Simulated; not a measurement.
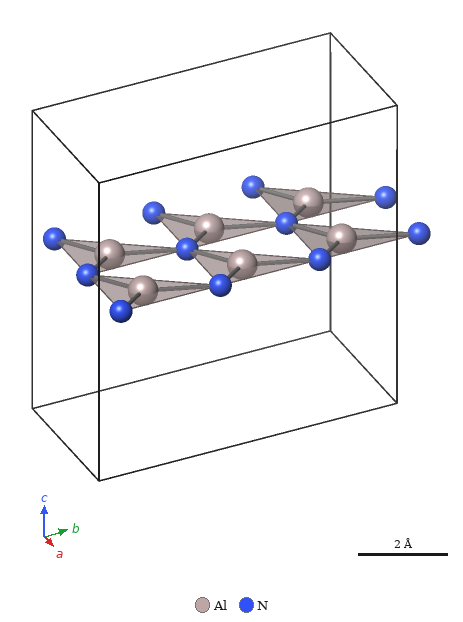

The structure as given in the input (polyhedral view of the 2 × 3 repeat of the cell, with the vacuum cut short, seen slightly off an axis; polyhedra are completed across the faces of the cell).

Geometry relaxation of AlN

System: AlN (slab, 2 atoms in the cell).
Method: DFT, PBE, dispersion d3bj, plane waves, PAW, no spin polarisation.

## Input file
```yaml
crystal:
  lattice:
    - [3.1213288537, 0.0, 0.0]
    - [-1.5606644269, 2.7031500809, 0.0]
    - [0.0, 0.0, 28.0]
  atoms:
    - { symbol: Al, position: [0.3333333333, 0.6666666667, 0.5000004371] }
    - { symbol: "N", position: [0.6666666667, 0.3333333333, 0.4999995629] }
  periodic: [true, true, false]
basis:
  ecutwfc: 420
kpoints:
  mp_grid: { grid: [12, 12, 1] }
hamiltonian:
  xc: pbe
  dispersion: d3bj
scf:
  occupations: { method: gaussian, width: 0.02 }
  n_extra_bands: 8
output:
  forces: true
  eigenvalues: true
  stress: true
relax:
  adjacent_minimum: "off"
  f_tol: 0.005
  max_steps: 80
  cell: { stress_2d_tol: 0.02 }
```

Machine: 1 thread of Intel Xeon (Granite Rapids), 32 GiB of memory available, shared host.

Run as:
```bash
dft run input.yaml --threads 1 --pin off --max-ram 2560MiB --backend cpu --events-out ev --progress --plain --runs-dir out
```

## What the program printed
```
Warning: the atoms were moved onto the symmetric positions of the space group found under crystal.symmetry.tolerance 1.0e-5 (fractional; no operation is sought that the atoms, as they stand in a round, miss by more than twice it, and no atom is moved by as much as it), and the run uses the moved positions. Before a round's move an operation carried an atom to 2.45e-5 Å from where it should land, the largest such distance. Atom 0 (counting from 0) moved farthest, by 1.22e-5 Å; the longest move in fractions of the cell, of whichever atom, is 0.04 of the tolerance, in 1 round. To run the atoms as typed, lower crystal.symmetry.tolerance until the operations that they miss are no longer found, or set crystal.symmetry.detect: false (a key that needs symmetry detection or time reversal refuses this as the deck is read). The positions used, in the order of the run's atom list: position: [0.3333333333333333, 0.6666666666666666, 0.5]; position: [0.6666666666666666, 0.3333333333333333, 0.5]; The lattice was moved too: crystal.lattice keeps the space group found at crystal.symmetry.tolerance 1.0e-5 only nearly: the operation that it misses by the most changes a squared length by the fraction 3.80e-11. The run uses the lattice that is a stretch of the typed one, with no rotation, onto the one that keeps every operation to a double's rounding (on a very oblique basis the stretch itself rounds by more); the deck's lattice vector that moved farthest moved by 3.38e-11 Å. To run the lattice as typed, set crystal.symmetry.detect: false, as for the atoms. crystal.lattice made exact, in Å and degrees: [[3.1213288537175736, 2.8867481706269787e-11, 0.0], [-1.5606644268837868, 2.7031500808703472, 0.0], [0.0, 0.0, 28.0]]. Pasted over the deck's crystal.lattice, beside positions in fractional coordinates, it runs the same cell (given as lengths and angles, that cell in the form's own orientation, a rigid turn of the misfit's size from the one run here, for which a checkpoint.post_process_only pass over this run's state can be refused: where this run relaxes nothing, give such a pass this deck's own crystal.lattice, as typed; behind a relaxation, as crystal.lattice, the state's own cell, identity.cell in its checkpoint.json), and a matrix so pasted ends this notice, except on a very skew basis of the lattice, where the rounding of the pasted numbers themselves can read as a misfit: the cell is then moved again, and that move is told again. The lattice as run is in this notice's lattice.as_run_ang field (Run.prep()["deck_notices"] in Python, the deck_notice line of an events file, deck_notices of dft run --dry-run=json, or deck_notices in record.json in the deck's checkpoint.write directory).
scf.n_extra_bands = 8 over 4 filled bands (N_el = 8.0): the run solves 12 bands
Engine: dft, x86_64-unknown-linux-gnu
Pseudopotentials: kind: paw
Pseudopotential: Al, paw, valence charge 3, recommended cutoff 420 eV (normal), Al.paw
Pseudopotential: N, paw, valence charge 5, recommended cutoff 420 eV (normal), N.paw
Functional definition: PBE
  parameter kappa = 0.804
  parameter beta = 0.06672455060314922
  exchange = pbe_x(kappa = kappa, mu = beta*pi^2/3)
  correlation = pbe_c(beta = beta)
Crystal: 2 atoms, lattice volume = 236.248 Å³
Basis set: ecut = 420 eV, 4581 PW (Γ), exchange–correlation on 48×48×384 points (8 copies of the dense FFT grid, shifted against one another)
Bands: 12, of which v1, the nominal top of the filled ones, is band 4 counted from 1 (3 counted from 0)
Symmetry: 12 space group operations
Space group: P-6m2 (ITA 187), of the structure as read, at distance tolerance 6.2e-5 Å
k-points: 19 of 144 (time reversal used)
Non-local potential: Al, projectors of the file, l = 0: 2, l = 1: 2, l = 2: 1
Non-local potential: N, projectors of the file, l = 0: 2, l = 1: 2, l = 2: 1
PAW form: soft (Blöchl's): semilocal exchange-correlation on the pseudo side does not see the compensation charge
PAW one-centre angular grid: Al, 110 points (default); XC on 64 Gauss nodes
PAW one-centre angular grid: N, 110 points (default); XC on 64 Gauss nodes
Initial density: superposition of atomic densities (neutral atoms: chi_scale 0, normalization atom), corrected by the library's trained network
Initial wavefunctions: pseudopotential atomic-orbital guess
Functional: x = pbe(κ = 0.804, μ = 0.2195149727645171), c = pbe(β = 0.06672455060314922)
SCF iter   1: F=—  HF=-923.415260 eV  |F-HF|=—  |Δ(HF+E_count)|=         —  Δρ=6.91e-4  dr2=9.21e-4  ethr=1.77e-3  ⟨swp⟩=9.3  Hψ=2090  notcnv=0  defer=1
preconditioner: auto → none  [insulator: Δε(μ)=2.950 eV  Ē_g=12.531 eV  σ=0.020 eV  W_gap=1.00  n_scr=12 (ndim 8)  ℏωp=6.8 eV  f_vac=0.813  D(μ)=0.00/eV (n_scr^D=0)  ε∞_Penn≈1.3]
SCF iter   2: F=—  HF=-923.416990 eV  |F-HF|=—  |Δ(HF+E_count)|=   1.73e-3  Δρ=3.60e-4  dr2=2.41e-4  ethr=1.15e-5  ⟨swp⟩=4.1  Hψ=714  notcnv=0  defer=47
SCF iter   3: F=—  HF=-923.418107 eV  |F-HF|=—  |Δ(HF+E_count)|=   1.12e-3  Δρ=2.81e-4  dr2=2.15e-4  ethr=3.01e-6  ⟨swp⟩=3.4  Hψ=476  notcnv=0  defer=47
SCF iter   4: F=—  HF=-923.418132 eV  |F-HF|=—  |Δ(HF+E_count)|=   2.43e-5  Δρ=2.15e-5  dr2=1.15e-6  ethr=2.69e-6  ⟨swp⟩=3.8  Hψ=434  notcnv=0  defer=47
SCF iter   5: F=—  HF=-923.418039 eV  |F-HF|=—  |Δ(HF+E_count)|=   9.22e-5  Δρ=8.57e-6  dr2=1.49e-7  ethr=1.44e-8  ⟨swp⟩=3.6  Hψ=517  notcnv=0  defer=47
iter 6 did not close the SCF: its close was put off until two iterations running show no level that it waits for move by more than its bar (scf_convergence_deferred on its scf_iter line)
SCF iter   6: F=-923.418040 eV  HF=-923.418040 eV  |F-HF|=6.99e-9  |Δ(HF+E_count)|=   4.27e-7  Δρ=1.67e-6  dr2=8.36e-9  ethr=1.25e-9  ⟨swp⟩=16.1  Hψ=1945  notcnv=0
iter 7 did not close the SCF: its close was put off until two iterations running show no level that it waits for move by more than its bar (scf_convergence_deferred on its scf_iter line)
SCF iter   7: F=-923.418040 eV  HF=-923.418040 eV  |F-HF|=6.78e-10  |Δ(HF+E_count)|=   1.09e-8  Δρ=2.03e-7  dr2=1.26e-10  ethr=1.04e-10  ⟨swp⟩=5.8  Hψ=1153  notcnv=0
SCF iter   8: F=-923.418040 eV  HF=-923.418040 eV  |F-HF|=7.96e-13  |Δ(HF+E_count)|=  7.33e-10  Δρ=1.85e-8  dr2=1.40e-12  ethr=1.58e-12  ⟨swp⟩=2.7  Hψ=896  notcnv=0
SCF 1 converged in 8 iterations: F = -923.418040 eV  dr2 = 1.40e-12
  greatest PAW one-centre occupation: 0.790 electrons in one spin orbital (limit 2), on the N atom at site 1 (counted from 0), in its partial waves of l = 0
relax step   1: F+E_penalty+E_count = -923.41803978 eV  Δ(F+E_penalty+E_count) = +0.000e0 eV  max|allowed force component| = 1.110e-16 eV/Å  Δτ_max = 0.0000 Å  P = +0.008 N/m  Ω = 236.248 Å³  fix = [c, alpha, beta]  reactions: c +0.000 N/m  (8 SCF iters, dr2 threshold 1.00e-7 eV, accepted)
Initial density: handed on by an earlier stage of this run
Initial wavefunctions: pseudopotential atomic-orbital guess (no wavefunctions were taken with the density)
iter 1 solved again at ethr=2.66e-7 eV; its pass at ethr=3.10e-3 eV (dr2=2.13e-5 eV) is discarded
SCF iter   1: F=—  HF=-923.418145 eV  |F-HF|=—  |Δ(HF+E_count)|=         —  Δρ=9.77e-7  dr2=6.36e-10  ethr=2.66e-7  ⟨swp⟩=4.8  Hψ=3017  notcnv=0
eigensolver tolerance schedule: the retry pair's looser diagonalisation over-reported the residual by 33483.33 of it (diagonalisation noise at an unbounded share of the residual, at the tolerance the schedule requests for it); recorded, not acted on — ethr = c·dr2/N_el stays at c = 1.0e-1
preconditioner: auto → none  [insulator: Δε(μ)=2.922 eV  Ē_g=12.644 eV  σ=0.020 eV  W_gap=1.00  n_scr=12 (ndim 8)  ℏωp=6.8 eV  f_vac=0.819  D(μ)=0.00/eV (n_scr^D=0)  ε∞_Penn≈1.3]
SCF iter   2: F=—  HF=-923.418040 eV  |F-HF|=—  |Δ(HF+E_count)|=   1.06e-4  Δρ=5.21e-7  dr2=2.88e-10  ethr=7.95e-12  ⟨swp⟩=5.5  Hψ=519  notcnv=0
SCF iter   3: F=—  HF=-923.418040 eV  |F-HF|=—  |Δ(HF+E_count)|=  2.16e-11  Δρ=3.28e-7  dr2=7.27e-11  ethr=3.60e-12  ⟨swp⟩=2.0  Hψ=285  notcnv=0
SCF iter   4: F=—  HF=-923.418040 eV  |F-HF|=—  |Δ(HF+E_count)|=  2.31e-11  Δρ=2.57e-7  dr2=4.60e-11  ethr=1.00e-12  ⟨swp⟩=1.2  Hψ=233  notcnv=0
SCF iter   5: F=-923.418040 eV  HF=-923.418040 eV  |F-HF|=9.21e-12  |Δ(HF+E_count)|=  2.96e-11  Δρ=7.38e-8  dr2=3.13e-12  ethr=1.00e-12  ⟨swp⟩=8.1  Hψ=1303  notcnv=0
SCF 2 converged in 5 iterations: F = -923.418040 eV  dr2 = 3.13e-12
relax step   2: F+E_penalty+E_count = -923.41803978 eV  Δ(F+E_penalty+E_count) = -3.865e-12 eV  max|allowed force component| = 9.252e-17 eV/Å  Δτ_max = 0.0000 Å  P = +0.008 N/m  Ω = 236.248 Å³  fix = [c, alpha, beta]  reactions: c +0.000 N/m  stress off target by 7.93e-3 N/m on what of the cell is left free  SCF on the basis re-selected at this cell (its energy is not comparable with the rows above)  (5 SCF iters)
```

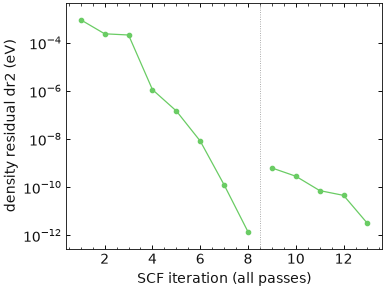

Convergence of the self-consistent field: density residual dr2 against the SCF iteration. The dotted lines part the SCF passes of the relaxation: geometry steps, rejected trials and re-solves on a re-selected basis. The passes take 8 and 5 iterations.

```
basis re-selected at this cell: Δ(F+E_penalty+E_count) = -3.865e-12 eV, ΔP = +0.000 N/m vs the last step (what re-selecting the basis moved, of the pressure what is left beyond the Pulay correction that the steps carried, after the strain that the cell walked since its last selection, with what the two solves' SCF thresholds leave and, on support functions, any second-order correction that the steps lacked; it is no measure of the basis error at this ecutwfc). This SCF's stress stands 7.93e-3 N/m from its target on what of the cell is left free (relax.cell.stress_2d_tol is 2.00e-2 N/m) and its largest allowed force component is 9.25e-17 eV/Å (relax.f_tol is 5.00e-3 eV/Å): within both
SCF converged after 5 iterations
Free energy (F): -923.418040 eV
Harris-Foulkes:  -923.418040 eV  (|F-HF|=9.21e-12)
Internal energy: -923.418040 eV  (E = F + TS)
E sigma→0 (E₀):  -923.418040 eV
Fermi energy:    -3.859483 eV
--- Per-component energies (eV) ---
  E_band       = -80.327311
  E_kinetic    = 155.944198
  E_local      = -4645.925678  (includes V_loc(G=0)·N_el)
  E_nonlocal   = 56.032800
  E_hartree    = 2241.228747
  E_xc         = -100.117153
  E_vxc        = -105.529523  (∫ρ·V_xc dr)
  E_paw        = -595.215853  (= ΣΔE_a)
  E_vpaw       = -23.306689  (= ΣTr[D̂ρ^β])
  E_aug_tail   = 0.000095  (compensation charges beyond the density's cutoff)
  E_ewald      = 1964.819677
  E_disp       = -0.184873  (pairwise vdW)
  E_smearing   = -0.000000  (= −TS)
  E_closure    = -0.000000  (closes the sum)
  Σ components = -923.418040   (vs F -923.418040, Δ=0.00e0)
--- Forces (eV/Å), atoms counted from 1 ---
  atom   1  Al    -0.00000000    -0.00000000     0.00000000
  atom   2  N     -0.00000000     0.00000000    -0.00000000
  max |Σ_I F_I| component: 5.55e-17 eV/Å
--- 2D stress c σ (N/m, compression-positive) ---
        0.007926       0.000000       0.000000
       -0.000000       0.007926       0.000000
        0.000000       0.000000       0.000000
  P = ½ c Tr σ = 0.0079 N/m
--- Band table (eV; the first three rows and the last of 19) ---
  k-point 0: bands = ["-19.0071", "-7.5807", "-6.0297", "-6.0297", "-2.3988", "-0.4522 (-0.4534°)", "0.1004 (-0.0015°?)", "0.4073", "0.7535", "1.4048", "1.8710", "2.7429"]
  k-point 1: bands = ["-18.9324", "-7.4856", "-6.4122", "-6.0853", "-2.1394", "-0.3381 (-0.3390°)", "0.2576", "0.5395", "0.9185", "1.5196", "2.0402", "2.8337"]
  k-point 2: bands = ["-18.7184", "-7.2935", "-7.2084", "-6.2318", "-1.5437", "-0.0213 (-0.0217°)", "0.7091", "0.9296", "1.3855", "1.8448", "2.5128", "3.0850"]
  k-point 18: bands = ["-17.4246", "-9.1449", "-8.9256", "-5.3203", "0.7368", "2.7989", "2.9924", "3.8478", "5.3313 (5.3313°)", "6.1731 (6.1728°)", "6.6496", "6.8135"]
  ° read free of the cell's end (the report's vacuum.weakly_bound_levels)
  °? not known for the slab's own: over its row's bound_up_to_ev there, or no deeper under its free states than its continued_xc_part_ev in size
--- Relaxed structure (1 steps of the walk, 1 accepted, 1 SCFs on fresh bases) ---
  F+E_penalty+E_count = -923.41803978 eV   max|allowed force component| = 9.252e-17 eV/Å   (the final SCF, on the basis selected at the relaxed cell)
  cell:  # Å, volume = 236.2478 Å³
    - [3.1213288537175736, 2.8867481706269787e-11, 0.0]
    - [-1.5606644268837868, 2.7031500808703472, 0.0]
    - [0.0, 0.0, 28.0]
  atoms:
    - { symbol: Al, position: [0.33333333333333337, 0.6666666666666666, 0.5000000000000001] }
    - { symbol: N, position: [0.6666666666666666, 0.3333333333333333, 0.5000000000000001] }
```

## Trajectory as extended XYZ (Å, eV, eV/Å), 2 frames, from step=1 to step=2
```
2
Lattice="3.1213 0.0000 0.0000 -1.5607 2.7031 0.0000 0.0000 0.0000 28.0000" Properties=species:S:1:pos:R:3:forces:R:3 step=1 energy=-923.41804
Al    0.0000    1.8021   14.0000    0.0000   0.0000   0.0000
N     1.5607    0.9011   14.0000    0.0000   0.0000   0.0000
2
Lattice="3.1213 0.0000 0.0000 -1.5607 2.7031 0.0000 0.0000 0.0000 28.0000" Properties=species:S:1:pos:R:3:forces:R:3 step=2 energy=-923.41804
Al    0.0000    1.8021   14.0000    0.0000   0.0000   0.0000
N     1.5607    0.9011   14.0000    0.0000   0.0000   0.0000
```

## Key numbers

| quantity | value |
| --- | --- |
| outcome | converged |
| electrons treated | 8 |
| free energy | −923.4180 eV |
| Fermi energy | −3.859 eV |
| gap on the k-point mesh | 2.92 eV |
| final volume | 236.25 Å³ |
| largest force (length of the vector) at the end | under 0.001 eV/Å |
| wall time | 7.3 s |
| peak memory | 0.51 GiB |

## Notes

Settings chosen away from the usual ones: scf.n_extra_bands set to 8. The program warns: the structure was made exactly symmetric.
